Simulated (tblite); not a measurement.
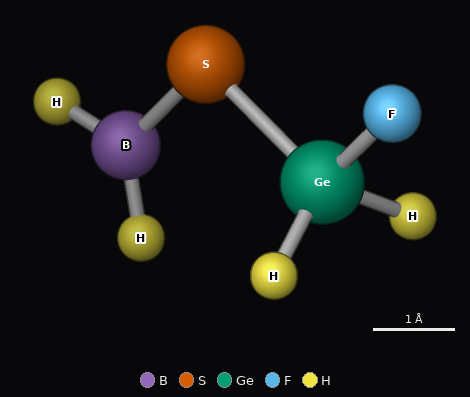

The starting structure (ball-and-stick view, seen at a tilt). Sticks mark near contacts.

**GeBH$_{4}$SF: nudged elastic band**

System: GeBH$_{4}$SF.
Method: GFN1-xTB, R-SCC (tblite 0.8.0).

The geometry comes from this level: GFN2-xTB.

What the program printed:
```
dihedral: start 300.6, end 114.7 degrees
       Step     Time          Energy          fmax
LBFGS:    0 18:10:49     -384.121249        0.404993
LBFGS:    1 18:10:49     -384.125141        0.291611
LBFGS:    2 18:10:49     -384.136163        0.394705
LBFGS:    3 18:10:49     -384.139382        0.324481
LBFGS:    4 18:10:50     -384.143415        0.240981
LBFGS:    5 18:10:50     -384.146552        0.200026
LBFGS:    6 18:10:50     -384.149724        0.214459
LBFGS:    7 18:10:50     -384.151321        0.133964
LBFGS:    8 18:10:50     -384.152237        0.088781
LBFGS:    9 18:10:50     -384.153043        0.096050
LBFGS:   10 18:10:50     -384.153753        0.103912
LBFGS:   11 18:10:50     -384.154080        0.055420
LBFGS:   12 18:10:50     -384.154200        0.037991
converged: True
image  dihedral   E - E(start)/(kJ/mol)
   0     300.6        0.00000
   1     323.0        0.72659
   2     346.0        1.79916
   3       9.0        2.71803
   4      31.1        3.49707
   5      52.5        3.89065
   6      73.7        3.20465
   7      94.2        1.77137
   8     114.7        0.93798
barrier forward 3.89065, backward 2.95267 kJ/mol
```

The last band as extended XYZ (Å, eV, eV/Å):
```
8
Properties=species:S:1:pos:R:3 image=0 energy=-384.19452
B    -1.0796   -0.1837   -1.5413
S    -1.1592   -0.2399    0.2294
Ge    0.8065    0.1558    1.0843
F     0.4885   -0.1724    2.7542
H    -0.0891    0.0261   -2.1620
H    -2.0988   -0.3758   -2.1088
H     1.2475    1.5627    1.0487
H     1.8842   -0.7729    0.6954
8
Properties=species:S:1:pos:R:3 image=1 energy=-384.18699
B    -1.0727   -0.2343   -1.5356
S    -1.1881    0.0315    0.2124
Ge    0.8002    0.2298    1.0819
F     0.5089   -0.3594    2.6858
H    -0.0496   -0.3072   -2.1339
H    -2.0996   -0.3501   -2.1091
H     1.2467    1.6197    1.2875
H     1.8541   -0.6300    0.5110
8
Properties=species:S:1:pos:R:3 image=2 energy=-384.17588
B    -1.0721   -0.2833   -1.5136
S    -1.1715    0.3135    0.1503
Ge    0.8040    0.3014    1.0699
F     0.5006   -0.5464    2.5553
H    -0.0635   -0.6273   -2.0391
H    -2.0922   -0.3332   -2.1081
H     1.2397    1.6366    1.5155
H     1.8550   -0.4613    0.3698
8
Properties=species:S:1:pos:R:3 image=3 energy=-384.16635
B    -1.0784   -0.3264   -1.4740
S    -1.1076    0.5802    0.0467
Ge    0.8169    0.3676    1.0480
F     0.4688   -0.7211    2.3607
H    -0.1276   -0.9134   -1.8819
H    -2.0801   -0.3242   -2.1010
H     1.2103    1.6172    1.7207
H     1.8978   -0.2798    0.2808
8
Properties=species:S:1:pos:R:3 image=4 energy=-384.15828
B    -1.0919   -0.3616   -1.4240
S    -1.0026    0.8002   -0.0882
Ge    0.8380    0.4250    1.0206
F     0.4319   -0.8685    2.1159
H    -0.2417   -1.1550   -1.6791
H    -2.0668   -0.3144   -2.0912
H     1.1491    1.5673    1.8956
H     1.9840   -0.0931    0.2502
8
Properties=species:S:1:pos:R:3 image=5 energy=-384.15420
B    -1.1144   -0.3905   -1.3726
S    -0.8658    0.9562   -0.2431
Ge    0.8666    0.4701    0.9916
F     0.4187   -0.9814    1.8473
H    -0.4077   -1.3451   -1.4481
H    -2.0515   -0.2978   -2.0882
H     1.0521    1.4927    2.0341
H     2.1020    0.0958    0.2790
8
Properties=species:S:1:pos:R:3 image=6 energy=-384.16131
B    -1.1478   -0.4119   -1.3248
S    -0.7044    1.0457   -0.4103
Ge    0.8997    0.4991    0.9625
F     0.4570   -1.0657    1.5879
H    -0.6207   -1.4699   -1.2023
H    -2.0318   -0.2789   -2.0994
H     0.9212    1.3989    2.1282
H     2.2268    0.2828    0.3583
8
Properties=species:S:1:pos:R:3 image=7 energy=-384.17616
B    -1.1882   -0.4216   -1.2829
S    -0.5311    1.0719   -0.5782
Ge    0.9320    0.5113    0.9359
F     0.5535   -1.1306    1.3709
H    -0.8574   -1.5159   -0.9648
H    -2.0088   -0.2668   -2.1206
H     0.7723    1.2925    2.1751
H     2.3277    0.4592    0.4646
8
Properties=species:S:1:pos:R:3 image=8 energy=-384.18480
B    -1.2372   -0.4202   -1.2496
S    -0.3478    1.0312   -0.7415
Ge    0.9672    0.5103    0.9148
F     0.7199   -1.1849    1.2146
H    -1.1235   -1.4927   -0.7577
H    -1.9878   -0.2561   -2.1483
H     0.6097    1.1777    2.1798
H     2.3993    0.6348    0.5879
```

This output came from the following input.

The input (job.py):
```python
import json
import numpy as np
from ase import Atoms
from ase.units import Bohr
from tblite.ase import TBLite
from ase.units import kJ, mol as mol_
from ase.units import Debye
from ase.optimize import BFGS
from ase.mep import NEB
from ase.optimize import LBFGS

mol = Atoms(["B", "S", "Ge", "F", "H", "H", "H", "H"], positions=Bohr * np.array([
    [-1.999274, -0.343873, -2.830167],
    [-2.468908, -0.473055, 0.454026],
    [1.377384, 0.278149, 1.952333],
    [1.209954, -0.290035, 5.196388],
    [-0.000983, 0.038135, -3.693791],
    [-3.778356, -0.668132, -4.089197],
    [2.239968, 3.005118, 1.884492],
    [3.420215, -1.546325, 1.125899],
]))
start = mol.get_positions()

mol.calc = TBLite(method="GFN1-xTB", charge=0, accuracy=0.1, verbosity=0)
BFGS(mol, logfile=None).run(fmax=0.01, steps=300)
end = mol.copy()
ids, moving = [7, 2, 1, 0], [0, 4, 5]
end.rotate_dihedral(*ids, 120, indices=moving)
end.calc = TBLite(method="GFN1-xTB", accuracy=0.1, verbosity=0)
BFGS(end, logfile=None).run(fmax=0.01, steps=300)
print(f"dihedral: start {mol.get_dihedral(*ids):.1f}, end {end.get_dihedral(*ids):.1f} degrees")
images = [mol]
span = (end.get_dihedral(*ids) - mol.get_dihedral(*ids)) % 360
for n in range(1, 8):
    im = mol.copy()
    im.rotate_dihedral(*ids, span * n / 8, indices=moving)
    im.calc = TBLite(method="GFN1-xTB", accuracy=0.1, verbosity=0)
    images.append(im)
images.append(end)
neb = NEB(images, k=0.5, climb=True, method="eb", remove_rotation_and_translation=True)
opt = LBFGS(neb, logfile="-")
done = opt.run(fmax=0.05, steps=200)
e = np.array([im.get_potential_energy() for im in images])
print("converged:", done)
print("image  dihedral   E - E(start)/(kJ/mol)")
for n, im in enumerate(images):
    print(f"{n:4d} {im.get_dihedral(*ids):9.1f} {(e[n] - e[0]) / (kJ / mol_):14.5f}")
print(f"barrier forward {(e.max() - e[0]) / (kJ / mol_):.5f}, backward {(e.max() - e[-1]) / (kJ / mol_):.5f} kJ/mol")
json.dump(dict(energy=mol.get_potential_energy(), forces=mol.get_forces().tolist(), dipole=mol.get_dipole_moment().tolist(), charges=mol.get_charges().tolist(),
               symbols=mol.get_chemical_symbols(), start=start.tolist(), final=mol.positions.tolist(), success=bool(done), scan_energies=e.tolist(), frames=[im.positions.tolist() for im in images]), open("results.json", "w"))
```

Run as:
```bash
python job.py
```

Key numbers:

| quantity | value |
| --- | --- |
| outcome | converged |
| hardware | 1 thread of Intel Xeon @ 2.50GHz (Skylake/Cascade Lake), 189 GiB of memory available, shared host |
| wall time | 4.5 s |
| peak memory | 0.096 GiB |
